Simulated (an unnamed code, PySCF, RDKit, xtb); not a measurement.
# Which structure has the formula C2H4F2Sn?, part 2 of 3

Only the formula C2H4F2Sn is given. Aim: find the structure of lowest free energy at 400 K, then its properties.

xtb, the unnamed code and PySCF; isolated molecules. The steps go on from the part before.

## (6) Refinement at r2SCAN-D4/def2-SVP

5 candidates are relaxed at r2SCAN-D4/def2-SVP (chosen among the lowest in one piece). The first, c773a:

input.yaml

```yaml
basis:
  gaussian: {orbitals: def2-SVP}
crystal:
  periodic: [false, false, false]
  atoms:
    - {symbol: C, position_ang: [-1.150044, -0.674729, -0.513019]}
    - {symbol: C, position_ang: [-0.403330, -1.101308, 0.736276]}
    - {symbol: F, position_ang: [-1.264441, -1.738617, -1.394842]}
    - {symbol: F, position_ang: [-1.265500, 1.928112, 1.283212]}
    - {symbol: Sn, position_ang: [-0.141276, 0.547635, 2.306704]}
    - {symbol: H, position_ang: [-0.624530, 0.115962, -1.056708]}
    - {symbol: H, position_ang: [-2.170617, -0.350620, -0.290705]}
    - {symbol: H, position_ang: [-0.940896, -1.947840, 1.188415]}
    - {symbol: H, position_ang: [0.580446, -1.491194, 0.436712]}
hamiltonian: {xc: r2scan, dispersion: d4}
scf: {lower_state_search: "off"}
relax: {f_tol: 0.003}
```

Command:

```bash
$ dft run input.yaml --threads 2 --pin off --max-ram 4350MiB --events-out events.jsonl --progress --plain --runs-dir runs
```

Log:

```text
Warning: RAYON_NUM_THREADS=2 ignored (pool sized by the plan → 2); use --threads N
The last accepted step is kept in runs//last_step.txt (removed where the run ends without a failure and the disk answers)
Functional definition: r2SCAN
  name "r2SCAN"
  parameter k0 = 0.174
  parameter k1 = 0.065
  parameter a1 = 4.9479
  exchange = r2scan_x(k0 = k0, k1 = k1, a1 = a1)
  correlation = r2scan_c
these checks for a lower state are left out or cut short: stability, starts, cluster_reference, orbital_swaps, neighbouring_geometries, increment
1135 factors; their error is unknown
mean field evaluation 1: about -13387.7919 eV, gradient 6.4e1 eV
mean field evaluation 2: about -13301.8978 eV, gradient 1.9e2 eV
mean field evaluation 4: about -13397.1411 eV, gradient 1.0e1 eV
mean field evaluation 8: about -13397.4212 eV, gradient 1.7e-1 eV
mean field evaluation 16: about -13397.3769 eV, gradient 5.8e-4 eV
mean field -13397.37685148 eV, -492.3445182238 hartree, gradient 3.4e-6 eV, S^2 0.000000; 0 other end points of the search recorded, 0 dependent functions left out
the calculation of the forces begins
reference -13397.37686128 eV, -492.3445185837 hartree; 28, 28 occupied and 74, 74 virtual orbitals, 1135 factors
relax step   1: F+E_penalty+E_count = -13397.42041514 eV  Δ(F+E_penalty+E_count) = +0.000e0 eV  max|allowed force component| = 1.107e0 eV/Å  Δτ_max = 0.0000 Å  (18 SCF iters, accepted)
these checks for a lower state are left out or cut short: stability, starts, cluster_reference, orbital_swaps, neighbouring_geometries, increment
1135 factors; their error is unknown
mean field -13397.49097925 eV, -492.3487123417 hartree, gradient 3.0e-6 eV, S^2 0.000000; 0 other end points of the search recorded, 0 dependent functions left out
the calculation of the forces begins
reference -13397.49098891 eV, -492.3487126971 hartree; 28, 28 occupied and 74, 74 virtual orbitals, 1135 factors
relax step   2: F+E_penalty+E_count = -13397.53518193 eV  Δ(F+E_penalty+E_count) = -1.148e-1 eV  max|allowed force component| = 3.021e-1 eV/Å  Δτ_max = 0.1945 Å  (19 SCF iters, accepted)
these checks for a lower state are left out or cut short: stability, starts, cluster_reference, orbital_swaps, neighbouring_geometries, increment
1135 factors; their error is unknown
mean field evaluation 32: about -13397.5040 eV, gradient 2.3e-1 eV
mean field -13397.50410601 eV, -492.3491947415 hartree, gradient 2.1e-6 eV, S^2 0.000000; 0 other end points of the search recorded, 0 dependent functions left out
the calculation of the forces begins
reference -13397.50411571 eV, -492.3491950977 hartree; 28, 28 occupied and 74, 74 virtual orbitals, 1135 factors
relax step   3: F+E_penalty+E_count = -13397.54822417 eV  Δ(F+E_penalty+E_count) = -1.304e-2 eV  max|allowed force component| = 1.792e-1 eV/Å  Δτ_max = 0.0477 Å  (21 SCF iters, accepted)
[... from here on, the SCF cycles and remarks between the steps are left out ...]
relax step   4: F+E_penalty+E_count = -13397.55010441 eV  Δ(F+E_penalty+E_count) = -1.880e-3 eV  max|allowed force component| = 5.620e-2 eV/Å  Δτ_max = 0.0147 Å  (22 SCF iters, accepted)
relax step   5: F+E_penalty+E_count = -13397.55048181 eV  Δ(F+E_penalty+E_count) = -3.774e-4 eV  max|allowed force component| = 1.774e-2 eV/Å  Δτ_max = 0.0110 Å  (22 SCF iters, accepted)
relax step   6: F+E_penalty+E_count = -13397.55077052 eV  Δ(F+E_penalty+E_count) = -2.887e-4 eV  max|allowed force component| = 1.759e-2 eV/Å  Δτ_max = 0.0278 Å  (20 SCF iters, accepted)
relax step   7: F+E_penalty+E_count = -13397.53676270 eV  Δ(F+E_penalty+E_count) = +1.401e-2 eV  max|allowed force component| = 4.241e-1 eV/Å  Δτ_max = 0.0291 Å  (21 SCF iters, rejected (line search))
relax step   8: F+E_penalty+E_count = -13397.55085631 eV  Δ(F+E_penalty+E_count) = -8.579e-5 eV  max|allowed force component| = 3.399e-3 eV/Å  Δτ_max = 0.0145 Å  (22 SCF iters, accepted)
relax step   9: F+E_penalty+E_count = -13397.55091630 eV  Δ(F+E_penalty+E_count) = -5.999e-5 eV  max|allowed force component| = 1.007e-2 eV/Å  Δτ_max = 0.0301 Å  (20 SCF iters, accepted)
relax step  10: F+E_penalty+E_count = -13397.55092704 eV  Δ(F+E_penalty+E_count) = -1.074e-5 eV  max|allowed force component| = 7.908e-3 eV/Å  Δτ_max = 0.0038 Å  (13 SCF iters, accepted)
relax step  11: F+E_penalty+E_count = -13397.55093695 eV  Δ(F+E_penalty+E_count) = -9.912e-6 eV  max|allowed force component| = 9.689e-3 eV/Å  Δτ_max = 0.0112 Å  (22 SCF iters, accepted)
these checks for a lower state are left out or cut short: stability, starts, cluster_reference, orbital_swaps, neighbouring_geometries, increment
1135 factors; their error is unknown
mean field evaluation 96: about -13397.5068 eV, gradient 1.8e-6 eV
mean field -13397.50678646 eV, -492.3492932462 hartree, gradient 1.8e-6 eV, S^2 0.000000; 0 other end points of the search recorded, 0 dependent functions left out
the calculation of the forces begins
reference -13397.50679620 eV, -492.3492936041 hartree; 28, 28 occupied and 74, 74 virtual orbitals, 1135 factors
relax step  12: F+E_penalty+E_count = -13397.55094235 eV  Δ(F+E_penalty+E_count) = -5.396e-6 eV  max|allowed force component| = 2.698e-3 eV/Å  Δτ_max = 0.0014 Å  (14 SCF iters, accepted)
Total energy: -13397.55095209 eV, -492.3509163029 hartree
Atom 0 at    -1.163472    -0.659332    -0.494743 Å, force     0.002615    -0.002468     0.001922 eV/Å
Atom 1 at    -0.414855    -1.091719     0.738070 Å, force    -0.002678     0.000506    -0.002698 eV/Å
Atom 2 at    -1.259022    -1.710688    -1.405741 Å, force    -0.000090     0.000933     0.000427 eV/Å
Atom 3 at    -1.180215     1.796010     1.150149 Å, force    -0.000527     0.000471    -0.000553 eV/Å
Atom 4 at    -0.199721     0.498827     2.266482 Å, force     0.000745     0.000079     0.000843 eV/Å
Atom 5 at    -0.658552     0.181151    -1.001209 Å, force     0.000685     0.001311    -0.000525 eV/Å
Atom 6 at    -2.188076    -0.329356    -0.251493 Å, force    -0.001533    -0.000104     0.000110 eV/Å
Atom 7 at    -0.917790    -1.953145     1.219096 Å, force    -0.000095    -0.000317     0.000842 eV/Å
Atom 8 at     0.601516    -1.444347     0.475434 Å, force     0.000879    -0.000411    -0.000369 eV/Å
Dipole moment:     0.321120    -0.074480     0.604381 e Å
Checks for a lower state left out: stability, starts, cluster_reference, orbital_swaps, neighbouring_geometries, increment
```

Wall time 29 s (2 threads of Arm Neoverse V1, shared host).

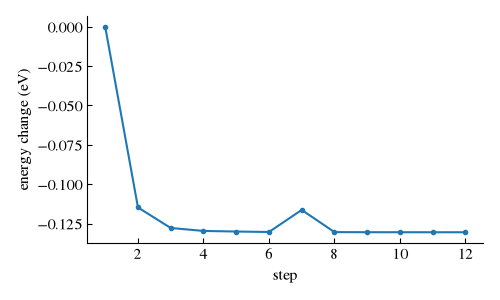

Energy along the run, all evaluated steps.

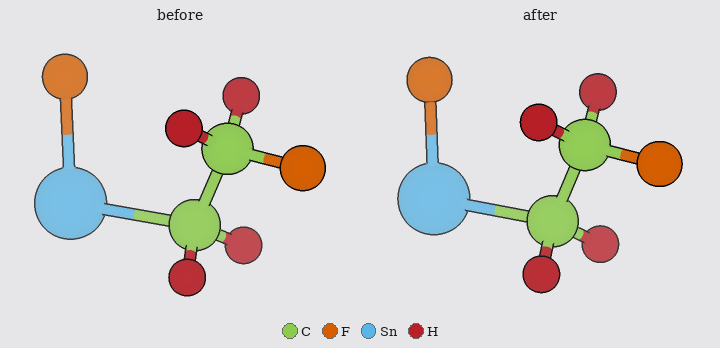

Before and after, at one scale.

After the run. Bond lengths: C1–C2 1.506 Å, C1–F3 1.394 Å, C2–Sn5 2.216 Å, F4–Sn5 1.972 Å, C1–H6 1.104 Å, C1–H7 1.104 Å, C2–H8 1.107 Å, C2–H9 1.107 Å. Some angles: C1–C2–Sn5 114.0°, C2–C1–F3 110.6°, C2–Sn5–F4 91.9°, C1–C2–H8 110.7°, C1–C2–H9 110.7°, Sn5–C2–H8 107.6°, Sn5–C2–H9 107.6°, C2–C1–H6 111.5°, C2–C1–H7 111.5°, F3–C1–H6 107.8°.

## (7) After refinement

```
 label     spin  r2SCAN-D4/def2-SVP (kcal/mol)  r2SCAN-D4/def2-SVP, relaxed (kcal/mol)   time                                   note
 c773a  singlet                            0.0                                     0.0   29 s                                       
 c785a  singlet                            4.2                                     1.5   32 s  rearranged to [CH3][CH]1[F][Sn]1[F] ‡
 c773b  singlet                            1.9                                     2.0   17 s                                       
 c840a  singlet                            4.5                                     3.7   44 s                                       
c036ar  singlet                           18.5                                    21.5  5.1 s
```

‡ marks the bonded skeleton alone, with all bonds drawn single: no Lewis structure was assigned that passes a check against the bond lengths.

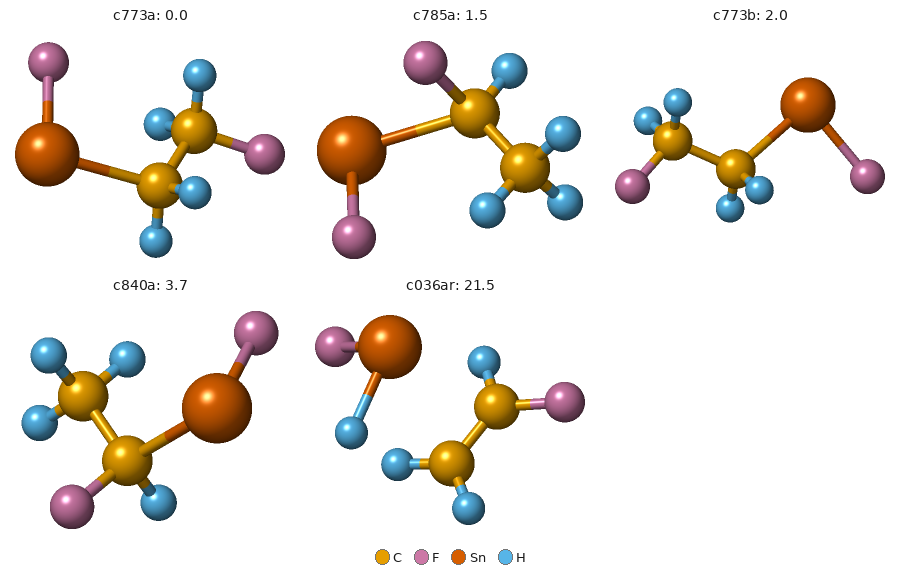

The relaxed structures, with energies at r2SCAN-D4/def2-SVP in kcal/mol.

## (8) Harmonic analysis of the finalists

The lowest few in one piece go on as finalists (c036ar drops out). Harmonic vibrations at r2SCAN-D4/def2-SVP test each finalist and give the zero-point energy and the thermal terms. The first, c773a:

input.yaml

```yaml
crystal:
  periodic: [false, false, false]
  atoms:
    - {symbol: C, position_ang: [-1.163472, -0.659332, -0.494743]}
    - {symbol: C, position_ang: [-0.414855, -1.091719, 0.738070]}
    - {symbol: F, position_ang: [-1.259022, -1.710688, -1.405741]}
    - {symbol: F, position_ang: [-1.180215, 1.796010, 1.150149]}
    - {symbol: Sn, position_ang: [-0.199721, 0.498827, 2.266482]}
    - {symbol: H, position_ang: [-0.658552, 0.181151, -1.001209]}
    - {symbol: H, position_ang: [-2.188076, -0.329356, -0.251493]}
    - {symbol: H, position_ang: [-0.917790, -1.953145, 1.219096]}
    - {symbol: H, position_ang: [0.601516, -1.444347, 0.475434]}
basis:
  gaussian: {orbitals: def2-SVP}
hamiltonian: {xc: {name: r2SCAN}, dispersion: d4}
scf: {lower_state_search: off}
phonons: {}
```

Command:

```bash
$ dft run input.yaml --threads 2 --pin off --max-ram 4350MiB --events-out events.jsonl --progress --plain --runs-dir runs
```

Log (excerpt; [...] marks lines left out):

```text
Warning: RAYON_NUM_THREADS=2 ignored (pool sized by the plan → 2); use --threads N
Functional definition: r2SCAN
  name "r2SCAN"
[...]
1135 factors; their error is unknown
[...]
mean field -13397.50678575 eV, -492.3492932199 hartree, gradient 4.5e-6 eV, S^2 0.000000; 0 other end points of the search recorded, 0 dependent functions left out
[...]
reference -13397.50679549 eV, -492.3492935781 hartree; 28, 28 occupied and 74, 74 virtual orbitals, 1135 factors
[...]
Atom 7 at    -0.917790    -1.953145     1.219096 Å, force    -0.000057    -0.000350     0.000921 eV/Å
Atom 8 at     0.601516    -1.444347     0.475434 Å, force     0.000879    -0.000421    -0.000357 eV/Å
Dipole moment:     0.321120    -0.074480     0.604383 e Å
Vibrations: 43.51 104.49 123.20 237.05 288.81 569.76 574.34 589.85 852.63 1014.08 1068.79 1102.82 1192.22 1300.52 1381.76 1436.88 1479.30 3011.34 3042.21 3063.23 3102.38 cm⁻¹, zero-point energy 1.585706 eV
Checks for a lower state left out: stability, starts, cluster_reference, orbital_swaps, neighbouring_geometries, increment
```

Run time: 1.8 min. Hardware: 2 threads of Arm Neoverse V1, shared host.

## (9) Thermal terms of the finalists

At 400 K and 1 atm, ideal gas, rigid rotor and harmonic oscillator:

```
label                   SMILES     spin  point group  lowest mode (cm⁻¹)  zero-point (kcal/mol)  G − E (kcal/mol)
c773a           FC[CH2][Sn][F]  singlet           Cs                  44                   36.6               6.4
c785a  [CH3][CH]1[F][Sn]1[F] ‡  singlet           C1                  94                   36.3               6.6
c773b           FC[CH2][Sn][F]  singlet           Cs                  29                   36.4               5.7
c840a         C[C@H](F)[Sn][F]  singlet           C1                  27                   36.1               5.1
```

Chiral structures get −RT ln 2 for their mirror image.

‡ marks the bonded skeleton alone, with all bonds drawn single: no Lewis structure was assigned that passes a check against the bond lengths.

## (10) Last filter: a higher level

Each finalist gets a single point at CCSD(T)/def2-SVP + MP2/def2-TZVPP - MP2/def2-SVP.

c773a, CCSD(T)/def2-SVP:

Edit input.yaml of step 8 so:

```diff
@@ -1 +1,4 @@
+basis:
+  gaussian:
+    orbitals: def2-SVP
 crystal:
@@ -12,6 +15,5 @@
     - {symbol: H, position_ang: [0.601516, -1.444347, 0.475434]}
-basis:
-  gaussian: {orbitals: def2-SVP}
-hamiltonian: {xc: {name: r2SCAN}, dispersion: d4}
-scf: {lower_state_search: off}
-phonons: {}
+correlation:
+  method: ccsd_t
+  frozen_orbitals: {H: 0, Sn: 4, C: 1, F: 1}
+total_charge: 0
```

Command:

```bash
$ dft run input.yaml --threads 2 --pin off --max-ram 4350MiB --events-out events.jsonl --progress --plain --runs-dir runs
```

Log (excerpt; [...] marks lines left out):

```text
Warning: RAYON_NUM_THREADS=2 ignored (pool sized by the plan → 2); use --threads N
Functional definition: HF
  name "HF"
[...]
1099 factors; integrals over basis functions are off by at most 1.0e-3 eV
[...]
mean field -13335.86813771 eV, -490.0841146847 hartree, gradient 3.3e-6 eV, S^2 0.000000; 0 other end points of the search recorded, 0 dependent functions left out
8 core orbitals not correlated: weight in the atoms' cores, before any rotation towards them, 1.000 or more for the frozen orbitals, at most 0.000 for the correlated occupied ones
reference -13335.86813771 eV, -490.0841146847 hartree; 20, 20 occupied and 74, 74 virtual orbitals, 1099 factors
second order -20.20606756 eV of doubles, -0.00000000 eV of singles
cycle   1  -20.60722643 eV  change   -4.0e-1 eV  update   1.2e-1
[...]
cycle  11  -21.26993981 eV  change    1.8e-5 eV  update   1.2e-5
perturbative correction -0.51460183 eV, -0.0189112685 hartree
Total energy: -13357.65267935 eV, -490.8846818239 hartree
```

Run time: 16 s. Hardware: 2 threads of Arm Neoverse V1, shared host.

## (11) c773a at MP2/def2-TZVPP

Edit input.yaml of step 10 so:

```diff
@@ -1,4 +1 @@
-basis:
-  gaussian:
-    orbitals: def2-SVP
 crystal:
@@ -15,5 +12,7 @@
     - {symbol: H, position_ang: [0.601516, -1.444347, 0.475434]}
+basis:
+  gaussian:
+    orbitals: def2-TZVPP
 correlation:
-  method: ccsd_t
+  method: mp2
   frozen_orbitals: {H: 0, Sn: 4, C: 1, F: 1}
-total_charge: 0
```

Command:

```bash
$ dft run input.yaml --threads 2 --pin off --max-ram 4350MiB --events-out events.jsonl --progress --plain --runs-dir runs
```

Log (excerpt; [...] marks lines left out):

```text
Warning: RAYON_NUM_THREADS=2 ignored (pool sized by the plan → 2); use --threads N
Functional definition: HF
  name "HF"
[...]
1581 factors; integrals over basis functions are off by at most 1.1e-3 eV
[...]
mean field -13345.43473922 eV, -490.4356808059 hartree, gradient 1.3e-6 eV, S^2 0.000000; 0 other end points of the search recorded, 0 dependent functions left out
8 core orbitals not correlated: weight in the atoms' cores, before any rotation towards them, 1.000 or more for the frozen orbitals, at most 0.000 for the correlated occupied ones
reference -13345.43473922 eV, -490.4356808059 hartree; 20, 20 occupied and 202, 202 virtual orbitals, 1581 factors
second order -31.36240935 eV of doubles, -0.00000000 eV of singles
Total energy: -13376.79714857 eV, -491.5882280913 hartree
```

Run time: 6.6 s. Hardware: 2 threads of Arm Neoverse V1, shared host.

## (12) c785a at CCSD(T)/def2-SVP

input.yaml

```yaml
crystal:
  periodic: [false, false, false]
  atoms:
    - {symbol: C, position_ang: [-0.455805, -0.768492, -0.671052]}
    - {symbol: C, position_ang: [-0.787766, 0.390421, -1.555665]}
    - {symbol: F, position_ang: [-1.335110, 1.478584, -0.721072]}
    - {symbol: F, position_ang: [-3.500632, -0.761360, -1.146022]}
    - {symbol: Sn, position_ang: [-2.835761, 0.591616, -2.418252]}
    - {symbol: H, position_ang: [0.020107, -1.553487, -1.281791]}
    - {symbol: H, position_ang: [0.252381, -0.484841, 0.127609]}
    - {symbol: H, position_ang: [-1.366016, -1.190986, -0.219855]}
    - {symbol: H, position_ang: [0.083154, 0.829762, -2.067111]}
basis:
  gaussian:
    orbitals: def2-SVP
magnetization:
  spin_polarized: false
correlation:
  method: ccsd_t
  frozen_orbitals: {H: 0, Sn: 4, C: 1, F: 1}
```

Command:

```bash
$ dft run input.yaml --threads 2 --pin off --max-ram 4350MiB --events-out events.jsonl --progress --plain --runs-dir runs
```

Log (excerpt; [...] marks lines left out):

```text
Warning: RAYON_NUM_THREADS=2 ignored (pool sized by the plan → 2); use --threads N
Functional definition: HF
  name "HF"
[...]
1101 factors; integrals over basis functions are off by at most 1.0e-3 eV
[...]
mean field -13335.53676526 eV, -490.0719369718 hartree, gradient 2.7e-6 eV, S^2 0.000000; 0 other end points of the search recorded, 0 dependent functions left out
8 core orbitals not correlated: weight in the atoms' cores, before any rotation towards them, 1.000 or more for the frozen orbitals, at most 0.000 for the correlated occupied ones
reference -13335.53676526 eV, -490.0719369718 hartree; 20, 20 occupied and 74, 74 virtual orbitals, 1101 factors
second order -20.33095356 eV of doubles, -0.00000000 eV of singles
cycle   1  -20.68040095 eV  change   -3.5e-1 eV  update   1.3e-1
[...]
cycle  11  -21.38417928 eV  change    2.0e-5 eV  update   2.4e-5
perturbative correction -0.54112637 eV, -0.0198860274 hartree
Total energy: -13357.46207091 eV, -490.8776770930 hartree
```

Wall time 15 s (2 threads of Arm Neoverse V1, shared host).

## (13) Free energies and the winner

Energies in kcal/mol from c773a; G adds the thermal terms to the CCSD(T)/def2-SVP + MP2/def2-TZVPP - MP2/def2-SVP energy.

| label | SMILES | spin | r2SCAN-D4/def2-SVP, relaxed | HF/def2-SVP | MP2/def2-SVP | CCSD(T)/def2-SVP + MP2/def2-TZVPP - MP2/def2-SVP | G | share at equilibrium | T1 |
| --- | --- | --- | --- | --- | --- | --- | --- | --- | --- |
| c773a | FC[CH2][Sn][F] | singlet | 0.0 | 0.0 | 0.0 | 0.0 | 0.0 | 59.3 % | 0.013 |
| c773b | FC[CH2][Sn][F] | singlet | 2.0 | 1.9 | 2.0 | 1.1 | 0.3 | 39.2 % | 0.013 |
| c840a | C[C@H](F)[Sn][F] | singlet | 3.7 | 5.3 | 4.9 | 4.3 | 3.0 | 1.4 % | 0.013 |
| c785a | [CH3][CH]1[F][Sn]1[F] ‡ | singlet | 1.5 | 7.6 | 4.8 | 4.9 | 5.0 | 0.1 % | 0.014 |

‡ marks the bonded skeleton alone, with all bonds drawn single: no Lewis structure was assigned that passes a check against the bond lengths.

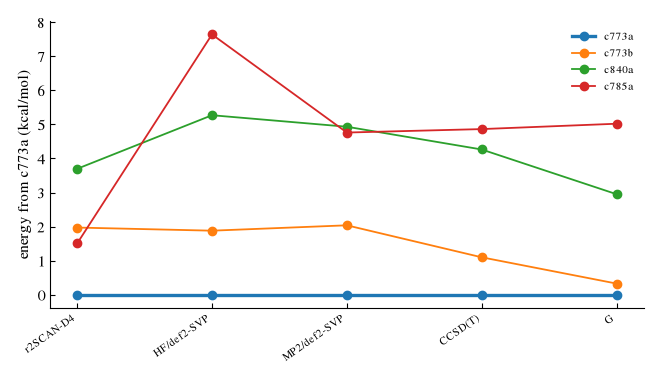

The finalists at each level, measured from c773a.

Lowest found: c773a, `FC[CH2][Sn][F]`, a singlet of point group Cs. Bond lengths: C1–C2 1.506 Å, C1–F3 1.394 Å, C2–Sn5 2.216 Å, F4–Sn5 1.972 Å, C1–H6 1.104 Å, C1–H7 1.104 Å, C2–H8 1.107 Å, C2–H9 1.107 Å. Some angles: C1–C2–Sn5 114.0°, C2–C1–F3 110.6°, C2–Sn5–F4 91.9°, C1–C2–H8 110.7°, C1–C2–H9 110.7°, Sn5–C2–H8 107.6°, Sn5–C2–H9 107.6°, C2–C1–H6 111.5°, C2–C1–H7 111.5°, F3–C1–H6 107.8°.

```xyz
9

C    -1.1635   -0.6593   -0.4947
C    -0.4149   -1.0917    0.7381
F    -1.2590   -1.7107   -1.4057
F    -1.1802    1.7960    1.1501
Sn   -0.1997    0.4988    2.2665
H    -0.6586    0.1812   -1.0012
H    -2.1881   -0.3294   -0.2515
H    -0.9178   -1.9531    1.2191
H     0.6015   -1.4443    0.4754
```

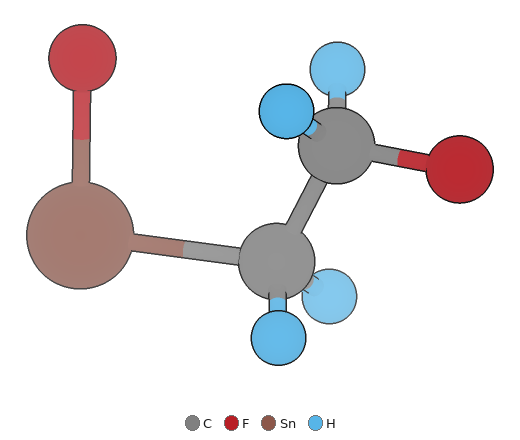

The lowest structure found, seen from a chosen angle (carbon grey, fluorine red, tin brown, hydrogen blue).

## (14) Density, orbitals and dipole (PBE0/def2-TZVPD)

input.yaml

```yaml
crystal:
  periodic: [false, false, false]
  atoms:
    - {symbol: C, position_ang: [-1.163472, -0.659332, -0.494743]}
    - {symbol: C, position_ang: [-0.414855, -1.091719, 0.738070]}
    - {symbol: F, position_ang: [-1.259022, -1.710688, -1.405741]}
    - {symbol: F, position_ang: [-1.180215, 1.796010, 1.150149]}
    - {symbol: Sn, position_ang: [-0.199721, 0.498827, 2.266482]}
    - {symbol: H, position_ang: [-0.658552, 0.181151, -1.001209]}
    - {symbol: H, position_ang: [-2.188076, -0.329356, -0.251493]}
    - {symbol: H, position_ang: [-0.917790, -1.953145, 1.219096]}
    - {symbol: H, position_ang: [0.601516, -1.444347, 0.475434]}
basis:
  gaussian: {orbitals: def2-TZVPD}
hamiltonian: {xc: {name: PBE0}}
output: {forces: true, orbitals: {seedname: orbitals}}
```

Command:

```bash
$ dft run input.yaml --threads 2 --pin off --max-ram 4350MiB --events-out events.jsonl --progress --plain --runs-dir runs
```

Log (excerpt; [...] marks lines left out):

```text
Warning: RAYON_NUM_THREADS=2 ignored (pool sized by the plan → 2); use --threads N
Functional definition: PBE0
  name "PBE0"
[...]
1434 factors; their error is unknown
[...]
mean field -13400.93205936 eV, -492.4751697035 hartree, gradient 4.0e-5 eV, S^2 0.000000; 0 other end points of the search recorded, 0 dependent functions left out
[...]
reference -13400.93210370 eV, -492.4751713328 hartree; 28, 28 occupied and 218, 218 virtual orbitals, 1434 factors
[...]
Atom 4 at    -0.199721     0.498827     2.266482 Å, force    -0.201087     0.012165    -0.403234 eV/Å
Atom 5 at    -0.658552     0.181151    -1.001209 Å, force    -0.157203    -0.320563     0.083344 eV/Å
Atom 6 at    -2.188076    -0.329356    -0.251493 Å, force     0.294101    -0.170631    -0.138287 eV/Å
Atom 7 at    -0.917790    -1.953145     1.219096 Å, force     0.123691     0.261079    -0.112170 eV/Å
Atom 8 at     0.601516    -1.444347     0.475434 Å, force    -0.270017     0.129052     0.079550 eV/Å
Dipole moment:     0.357604    -0.103003     0.659362 e Å
```

Run time: 11 s. Hardware: 2 threads of Arm Neoverse V1, shared host; peak memory 0.72 GiB.

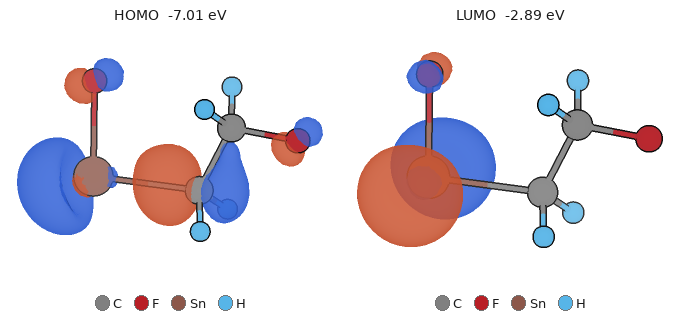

Frontier orbitals of this run, surfaces at ±0.2 Å^-3/2.

[end of part 2 of 3]
